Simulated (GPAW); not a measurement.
# How bonding lowers the inner potential of CaSe

CaSe, cubic, space group Fm3̄m (No. 225), a = 5.969 Å. An unrelaxed 11.9 Å thick slab with its faces normal to [001] was run with PBE in GPAW. The curves are averages over planes parallel to the faces: above, the electron density less that of free spherical atoms; below, what this does to the electrostatic potential. Grey lines mark the atomic planes; the vacuum lies on both sides.

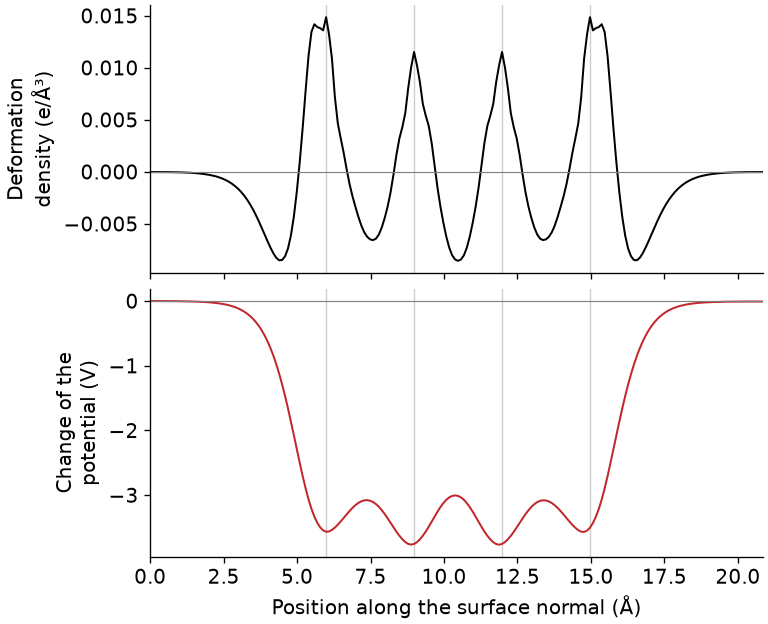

Averaged over the slab the potential changes by −3.28 V. Superposed free atoms alone have a mean inner potential of 14.89 V, so the slab comes to 11.61 V. Free atoms have wide outer clouds; in the solid these are drawn in, which lowers the mean potential.

Unless a measurement is named, the values are calculated.

What the underlying runs cost (GPAW, PBE, CaSe, cutoff 450 eV), on shared hosts:

| run | atoms | k-mesh | hardware | wall time |
| --- | --- | --- | --- | --- |
| SCF and density | 2 | 6×6×6 | 4 MPI ranks of Intel Xeon Platinum 8488C (Sapphire Rapids) | 4.7 s |
| slab of the crystal | – | 3×3×1 | 4 MPI ranks of Arm Neoverse V1 | 35 s |
